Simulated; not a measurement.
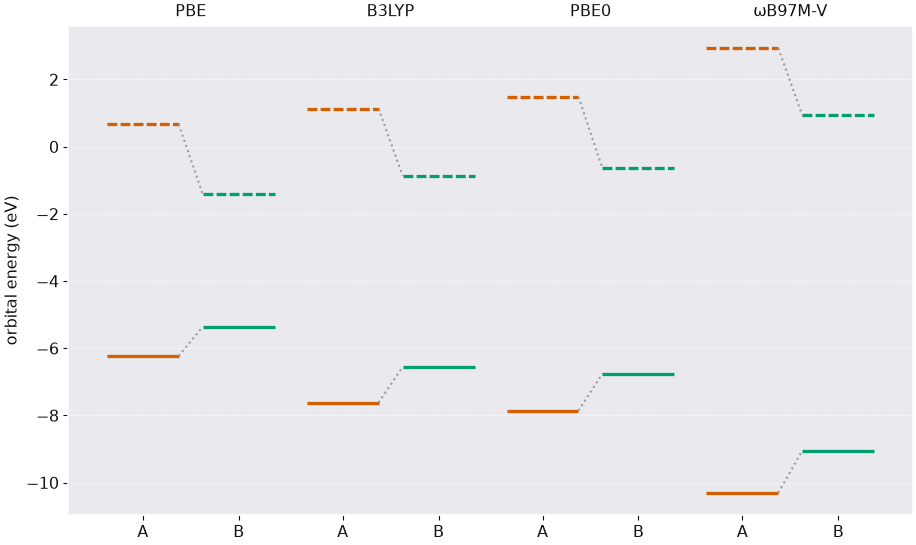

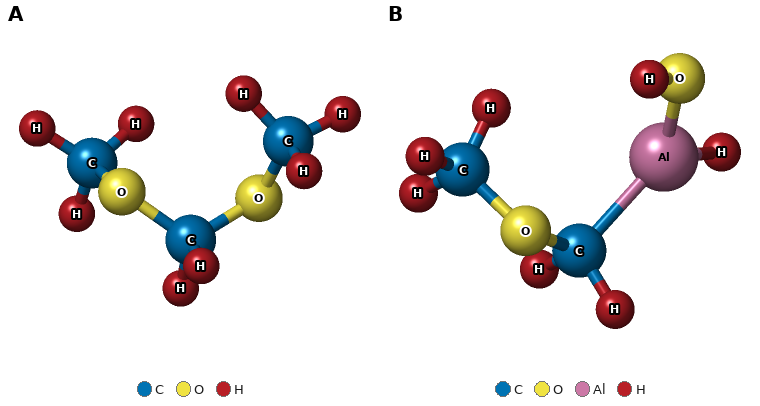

One change: A, C₃H₈O₂ (SMILES COCOC), becomes B, C₂H₇AlO₂ (SMILES CO[CH2][AlH][OH]). CH₃O (bound through O) on C is replaced by AlH₂O (bound through Al). HOMO (solid) and LUMO (dashed) computed in def2-TZVPP at PBE0-D4/def2-TZVP geometries, both minima by their frequencies, gas phase. Empty levels above zero depend strongly on the basis.

### What does the change do to HOMO and LUMO?

PBE: the HOMO rises by 0.88 eV, the LUMO falls by 2.08 eV, and the separation goes from 6.89 to 3.94 eV. B3LYP: the HOMO rises by 1.06 eV, the LUMO falls by 2.00 eV, and the separation goes from 8.75 to 5.68 eV. PBE0: the HOMO rises by 1.10 eV, the LUMO falls by 2.13 eV, and the separation goes from 9.34 to 6.11 eV. ωB97M-V: the HOMO rises by 1.25 eV, the LUMO falls by 2.00 eV, and the separation goes from 13.24 to 9.98 eV.

### Do the functionals agree on the effect?

They agree on the direction for both levels; the HOMO shift lies between 0.88 and 1.25 eV and the LUMO shift between −2.13 and −2.00 eV, while the separations themselves differ by up to 6.3 eV between functionals.

Note: one conformer of each flexible molecule.
